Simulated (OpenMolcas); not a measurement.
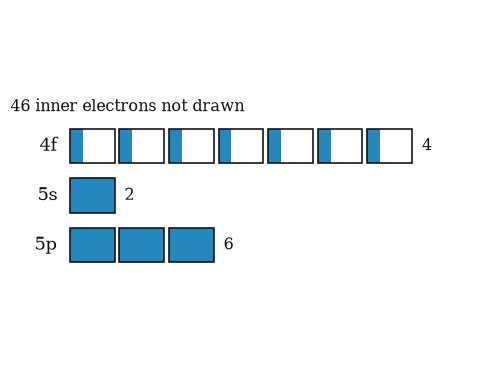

*The outer shells of the leading configuration of the lowest level: a box for each of the 2l + 1 orbitals, shaded by the share of the shell that is filled, with the electron count at the right.*

# Run report: Pm³⁺ complex, multiconfigurational calculation (part 1 of 2)

- system: Pm³⁺ with 6 ligands (F; trigonal prism, 2.28 Å), neutralised by 6 outer point charges of +0.5 e, whose field is part of the energies.
- method: state-averaged CASSCF, active space 4 electrons in the shell 4f, basis ANO-RCC-VTZP on the metal and ANO-RCC-VDZP on the ligands, DKH2 scalar Hamiltonian, spin-orbit coupling by RASSI with atomic mean-field integrals (OpenMolcas)

Summary:

- outcome: converged
- energy of the lowest spin-free term: −10610.66492 hartree
- energy of the lowest spin-orbit level: −10610.68416 hartree
- largest spread among components of a term: 0.4 cm⁻¹
- hardware: 1 thread of Arm Neoverse V1, 24 GiB of memory available, shared host
- wall time: 3.8 min
- peak memory: 0.65 GiB

Notes:

Without dynamic correlation the splittings between terms come out too large, often by 20 to 50 %. Caveats: high states of lower spin left out of the spin-orbit mixing; distances are set from ionic radii, not optimised; spin-free states above about 39,000 cm⁻¹ are left out of the spin-orbit step.

Input:
```
&GATEWAY
Coord
7

Pm 0.0 0.0 0.0
F 1.821559 0.000000 1.371248
F -0.910780 1.577517 1.371248
F -0.910780 -1.577517 1.371248
F 1.821559 0.000000 -1.371248
F -0.910780 1.577517 -1.371248
F -0.910780 -1.577517 -1.371248
Basis=Pm.ANO-RCC-VTZP,F.ANO-RCC-VDZP
Group=NoSym
NoMove
AngMom=0.0 0.0 0.0
AMFI
RICD
XField
6 Angstrom 0
4.378133 0.000000 3.295807 0.500000
-2.189068 3.791576 3.295806 0.500000
-2.189068 -3.791576 3.295806 0.500000
4.378133 0.000000 -3.295807 0.500000
-2.189068 3.791576 -3.295806 0.500000
-2.189068 -3.791576 -3.295806 0.500000
&SEWARD
&RASSCF
FileOrb=start.orb
Symmetry=1
Spin=5
nActEl=4 0 0
Inactive=57
Ras2=7
CIRoot=35 35 1
SDav=35
CIMx=300
Iter=150 100
PrWF=0.3
OrbListing=Nothing
MaxOrb=0
LevShft=1.0
>>> COPY $Project.JobIph JOB001
&RASSCF
FileOrb=start.orb
Symmetry=1
Spin=3
nActEl=4 0 0
Inactive=57
Ras2=7
CIRoot=162 162 1
SDav=210
CIMx=300
Iter=150 100
PrWF=0.3
OrbListing=Nothing
MaxOrb=0
CIOnly
LevShft=1.0
>>> COPY $Project.JobIph JOB002
&RASSCF
FileOrb=start.orb
Symmetry=1
Spin=1
nActEl=4 0 0
Inactive=57
Ras2=7
CIRoot=162 162 1
SDav=196
CIMx=300
Iter=150 100
PrWF=0.3
OrbListing=Nothing
MaxOrb=0
CIOnly
LevShft=1.0
>>> COPY $Project.JobIph JOB003
&RASSI
NrOfJobIphs=3 33 106 31
1 2 3 4 5 6 7 8 9 10 11 12 13 14 15 16 17 18 19 20 21 22 23 24 25 26 27
28 29 30 31 32 33
1 2 3 4 5 6 7 8 9 10 11 12 13 14 15 16 17 18 19 20 21 22 23 24 25 26 27
28 29 30 31 32 33 34 35 36 37 38 39 40 41 42 43 44 45 46 47 48 49 50 51
52 53 54 55 56 57 58 59 60 61 62 63 64 65 66 67 68 69 70 71 72 73 74 75
76 77 78 79 80 81 82 83 84 85 86 87 88 89 90 91 92 93 94 95 96 97 98 99
100 101 102 103 104 105 106
1 2 3 4 5 6 7 8 9 10 11 12 13 14 15 16 17 18 19 20 21 22 23 24 25 26 27
28 29 30 31
IphNames
JOB001
JOB002
JOB003
EJob
SpinOrbit
DIPRint=1.0
SOCoupling=1000.0
Subsets=2
Property=9
'ANGMOM' 1 'ANGMOM' 2 'ANGMOM' 3 'MLTPL  1' 1 'MLTPL  1' 2 'MLTPL  1' 3
'AMFI' 1 'AMFI' 2 'AMFI' 3
SOProperty=3
'ANGMOM' 1 'ANGMOM' 2 'ANGMOM' 3
```

The file start.orb holds starting orbitals from an earlier step. A driver script formed the levels outside the program, from RASSI's spin-orbit matrix and the active-space energies, averaged over the components of each term or state.

Run as:
```bash
OMP_NUM_THREADS=1 MOLCAS_MEM=2457 MOLCAS_PROJECT=a pymolcas a.inp > a.log  # once for each step of the input, in one work folder
```

The program's output (extracts):
```
--- SEWARD ---
Basis set label: PM.ANO-RCC...8S7P5D3F2G1H.

      Electronic valence basis set:
      ------------------
      Associated Effective Charge  61.000000 au
      Associated Actual Charge     61.000000 au
      Nuclear Model: Point charge

      Shell  nPrim  nBasis  Cartesian Spherical Contaminant
         s      25       8        X
         p      22       7        X
         d      15       5                 X
         f      11       3                 X
         g       4       2                 X
         h       2       1                 X
                  Relativistic Douglas-Kroll-Hess integrals:
                    - DKH order of Hamiltonian: 2
                    - DKH order of Properties : 0
                  Atomic mean-field integrals
--- RASSCF ---
Wave function specifications:
      -----------------------------

      Number of closed shell electrons         114
      Number of electrons in active shells       4
      Max number of holes in RAS1 space          0
      Max nr of electrons in RAS3 space          0
      Number of inactive orbitals               57
      Number of active orbitals                  7
      Number of secondary orbitals             124
      Spin quantum number                      2.0
      State symmetry                             1
Orbital specifications:
      -----------------------

      Symmetry species                           1
                                                 a
      Frozen orbitals                            0
      Inactive orbitals                         57
      Active orbitals                            7
      RAS1 orbitals                              0
      RAS2 orbitals                              7
      RAS3 orbitals                              0
      Secondary orbitals                       124
      Deleted orbitals                           0
      Number of basis functions                188
      Number of CSFs                            35
      Number of root(s) required                35
      Iter CI   SX   CI       RASSCF       Energy    max ROT     max BLB   max BLB  Level Ln srch  Step   QN
          iter iter root      energy       change     param      element    value   shift minimum  type update
 Nr of preliminary CI iterations:   1
      Total energies have been shifted. Add               -10000.00 au
        1   1   12    0  -609.63607207    0.00E+00  -5.46E-02   46 164 1 -3.26E-01*  0.88   0.00    SX    NO
        2   1   13    0  -610.49963246   -8.64E-01*  1.82E-02   30  68 1  6.69E-02*  0.92   0.00    SX    NO
        3   1   12    0  -610.57333637   -7.37E-02*  9.35E-03   54 180 1  4.08E-02*  0.92   0.00    SX    NO
        4   1   12    0  -610.58821507   -1.49E-02*  5.15E-03   30  68 1  1.96E-02*  0.95   0.00    SX    NO
        5   1   12    0  -610.59274339   -4.53E-03*  6.24E-03   30  68 1  1.15E-02*  0.96   2.30    LS   YES
        6   1   11    0  -610.59487594   -2.13E-03*  1.81E-03   22  68 1  1.04E-02*  0.96   1.07    QN   YES
        7   1   10    0  -610.59523885   -3.63E-04*  9.96E-04   25  87 1 -3.33E-03*  0.97   1.14    QN   YES
        8   1   10    0  -610.59535123   -1.12E-04*  6.29E-04   15 131 1  1.31E-03*  0.97   1.64    LS   YES
        9   1    9    0  -610.59537114   -1.99E-05*  2.61E-04   22  68 1 -1.24E-03*  0.96   1.00    QN   YES
       10   1    9    0  -610.59538839   -1.72E-05*  2.58E-04   54 180 1  6.54E-04*  0.96   1.99    LS   YES
       11   1    9    0  -610.59539402   -5.63E-06*  1.34E-04   29 135 1  6.60E-04*  0.96   1.00    QN   YES
       12   1    8    0  -610.59539799   -3.96E-06*  9.95E-05   20  66 1  2.59E-04*  0.96   1.74    LS   YES
       13   1    8    0  -610.59539886   -8.76E-07* -5.67E-05   54 180 1 -3.47E-04*  0.96   1.00    QN   YES
       14   1    8    0  -610.59539939   -5.30E-07* -4.88E-05   54 180 1 -1.32E-04*  0.96   1.86    LS   YES
       15   1    7    0  -610.59539953   -1.42E-07* -1.52E-05   20  66 1 -8.29E-05   0.96   0.99    QN   YES
       16   1    6    0  -610.59539959   -6.00E-08* -9.58E-06   25 132 1  2.67E-05   0.96   1.63    LS   YES
       17   1    6    0  -610.59539960   -1.08E-08*  7.56E-06   15 131 1 -3.47E-05   0.96   1.01    QN   YES
       18   1    6    0  -610.59539961   -9.37E-09   5.45E-06   27  89 1 -1.24E-05   0.96   1.62    QN   YES
      Convergence after 18 iterations
       19   1    6    0  -610.59539962   -2.33E-09   5.45E-06   15 131 1  3.40E-06   0.96   1.62    QN   YES
      Natural orbitals and occupation numbers for root  1
      sym 1:   0.840012   0.323346   0.754044   0.210259   0.840012   0.323346   0.708979
      Natural orbitals and occupation numbers for root  2
      sym 1:   0.559011   0.440989   0.802506   0.197494   0.970182   0.469050   0.560768
      Natural orbitals and occupation numbers for root  3
      sym 1:   0.959531   0.614962   0.753505   0.246495   0.385038   0.364098   0.676371
::    RASSCF root number  1 Total energy: -10610.66491656
::    RASSCF root number  2 Total energy: -10610.66457350
::    RASSCF root number  3 Total energy: -10610.66457350
::    RASSCF root number  4 Total energy: -10610.66378197
::    RASSCF root number  5 Total energy: -10610.66378197
::    RASSCF root number  6 Total energy: -10610.66353174
::    RASSCF root number  7 Total energy: -10610.66352824
::    RASSCF root number  8 Total energy: -10610.66350889
::    RASSCF root number  9 Total energy: -10610.66350889
::    RASSCF root number 10 Total energy: -10610.66319878
::    RASSCF root number 11 Total energy: -10610.66295146
::    RASSCF root number 12 Total energy: -10610.66295146
::    RASSCF root number 13 Total energy: -10610.66294012
::    RASSCF root number 14 Total energy: -10610.59636442
::    RASSCF root number 15 Total energy: -10610.59622551
::    RASSCF root number 16 Total energy: -10610.59546698
::    RASSCF root number 17 Total energy: -10610.59546338
::    RASSCF root number 18 Total energy: -10610.59541009
::    RASSCF root number 19 Total energy: -10610.59541009
::    RASSCF root number 20 Total energy: -10610.59454525
::    RASSCF root number 21 Total energy: -10610.59454525
::    RASSCF root number 22 Total energy: -10610.55771775
::    RASSCF root number 23 Total energy: -10610.55752114
::    RASSCF root number 24 Total energy: -10610.55663424
::    RASSCF root number 25 Total energy: -10610.55663424
::    RASSCF root number 26 Total energy: -10610.55590945
::    RASSCF root number 27 Total energy: -10610.55590945
::    RASSCF root number 28 Total energy: -10610.55568818
::    RASSCF root number 29 Total energy: -10610.55562574
::    RASSCF root number 30 Total energy: -10610.55562574
--- RASSCF ---
Wave function specifications:
      -----------------------------

      Number of closed shell electrons         114
      Number of electrons in active shells       4
      Max number of holes in RAS1 space          0
      Max nr of electrons in RAS3 space          0
      Number of inactive orbitals               57
      Number of active orbitals                  7
      Number of secondary orbitals             124
      Spin quantum number                      1.0
      State symmetry                             1
Orbital specifications:
      -----------------------

      Symmetry species                           1
                                                 a
      Frozen orbitals                            0
      Inactive orbitals                         57
      Active orbitals                            7
      RAS1 orbitals                              0
      RAS2 orbitals                              7
      RAS3 orbitals                              0
      Secondary orbitals                       124
      Deleted orbitals                           0
      Number of basis functions                188
      Number of CSFs                           210
      Number of root(s) required               162
      Iter CI   SX   CI       RASSCF       Energy    max ROT     max BLB   max BLB  Level Ln srch  Step   QN
          iter iter root      energy       change     param      element    value   shift minimum  type update
 Nr of preliminary CI iterations:   1
        1   1    0    0-10610.50250229    0.00E+00   0.00E+00   61  73 1 -7.94E-03*  0.00   0.00    SX    NO
      Natural orbitals and occupation numbers for root  1
      sym 1:   0.609735   0.537229   0.606465   0.499067   0.606465   0.537229   0.603809
      Natural orbitals and occupation numbers for root  2
      sym 1:   0.608222   0.536845   0.606744   0.498171   0.606744   0.536845   0.606429
      Natural orbitals and occupation numbers for root  3
      sym 1:   0.592410   0.553803   0.581095   0.549543   0.580978   0.557130   0.585041
::    RASSCF root number  1 Total energy: -10610.58248497
::    RASSCF root number  2 Total energy: -10610.58247973
::    RASSCF root number  3 Total energy: -10610.58245503
::    RASSCF root number  4 Total energy: -10610.58245503
::    RASSCF root number  5 Total energy: -10610.58234193
::    RASSCF root number  6 Total energy: -10610.58234193
::    RASSCF root number  7 Total energy: -10610.58226136
::    RASSCF root number  8 Total energy: -10610.58216747
::    RASSCF root number  9 Total energy: -10610.58212402
::    RASSCF root number 10 Total energy: -10610.58212402
::    RASSCF root number 11 Total energy: -10610.58209174
::    RASSCF root number 12 Total energy: -10610.58209174
::    RASSCF root number 13 Total energy: -10610.58201062
::    RASSCF root number 14 Total energy: -10610.58201062
::    RASSCF root number 15 Total energy: -10610.58199323
::    RASSCF root number 16 Total energy: -10610.56089795
::    RASSCF root number 17 Total energy: -10610.56054947
::    RASSCF root number 18 Total energy: -10610.56054947
::    RASSCF root number 19 Total energy: -10610.55967258
::    RASSCF root number 20 Total energy: -10610.55967258
::    RASSCF root number 21 Total energy: -10610.55954326
::    RASSCF root number 22 Total energy: -10610.55954326
::    RASSCF root number 23 Total energy: -10610.55877537
::    RASSCF root number 24 Total energy: -10610.55869434
::    RASSCF root number 25 Total energy: -10610.55849962
::    RASSCF root number 26 Total energy: -10610.55849962
::    RASSCF root number 27 Total energy: -10610.55234452
::    RASSCF root number 28 Total energy: -10610.55179560
::    RASSCF root number 29 Total energy: -10610.55179560
::    RASSCF root number 30 Total energy: -10610.55084835
--- RASSCF ---
Wave function specifications:
      -----------------------------

      Number of closed shell electrons         114
      Number of electrons in active shells       4
      Max number of holes in RAS1 space          0
      Max nr of electrons in RAS3 space          0
      Number of inactive orbitals               57
      Number of active orbitals                  7
      Number of secondary orbitals             124
      Spin quantum number                      0.0
      State symmetry                             1
Orbital specifications:
      -----------------------

      Symmetry species                           1
                                                 a
      Frozen orbitals                            0
      Inactive orbitals                         57
      Active orbitals                            7
      RAS1 orbitals                              0
      RAS2 orbitals                              7
      RAS3 orbitals                              0
      Secondary orbitals                       124
      Deleted orbitals                           0
      Number of basis functions                188
      Number of CSFs                           196
      Number of root(s) required               162
      Iter CI   SX   CI       RASSCF       Energy    max ROT     max BLB   max BLB  Level Ln srch  Step   QN
          iter iter root      energy       change     param      element    value   shift minimum  type update
 Nr of preliminary CI iterations:   1
        1   1    0    0-10610.43364253    0.00E+00   0.00E+00   64  76 1 -1.37E-02*  0.00   0.00    SX    NO
      Natural orbitals and occupation numbers for root  1
      sym 1:   0.790527   0.491796   0.654472   0.132875   0.654472   0.491697   0.784160
      Natural orbitals and occupation numbers for root  2
      sym 1:   0.790527   0.491697   0.654472   0.132875   0.654472   0.491796   0.784160
      Natural orbitals and occupation numbers for root  3
      sym 1:   0.196107   0.666775   0.700056   0.888491   0.194070   0.666759   0.687742
::    RASSCF root number  1 Total energy: -10610.53369923
::    RASSCF root number  2 Total energy: -10610.53369923
::    RASSCF root number  3 Total energy: -10610.53258070
::    RASSCF root number  4 Total energy: -10610.53258070
::    RASSCF root number  5 Total energy: -10610.53251080
::    RASSCF root number  6 Total energy: -10610.53251080
::    RASSCF root number  7 Total energy: -10610.53249876
::    RASSCF root number  8 Total energy: -10610.53249876
::    RASSCF root number  9 Total energy: -10610.53239699
::    RASSCF root number 10 Total energy: -10610.53239522
::    RASSCF root number 11 Total energy: -10610.53238227
::    RASSCF root number 12 Total energy: -10610.53224553
::    RASSCF root number 13 Total energy: -10610.53201918
::    RASSCF root number 14 Total energy: -10610.53201918
::    RASSCF root number 15 Total energy: -10610.53178295
::    RASSCF root number 16 Total energy: -10610.53178295
::    RASSCF root number 17 Total energy: -10610.53169236
::    RASSCF root number 18 Total energy: -10610.51785734
::    RASSCF root number 19 Total energy: -10610.51772349
::    RASSCF root number 20 Total energy: -10610.51772349
::    RASSCF root number 21 Total energy: -10610.51736994
::    RASSCF root number 22 Total energy: -10610.51736994
::    RASSCF root number 23 Total energy: -10610.50784530
::    RASSCF root number 24 Total energy: -10610.50730145
::    RASSCF root number 25 Total energy: -10610.50730145
::    RASSCF root number 26 Total energy: -10610.50633213
::    RASSCF root number 27 Total energy: -10610.50633213
::    RASSCF root number 28 Total energy: -10610.50571600
::    RASSCF root number 29 Total energy: -10610.50571600
::    RASSCF root number 30 Total energy: -10610.50440343
```

(Continued in part 2.)
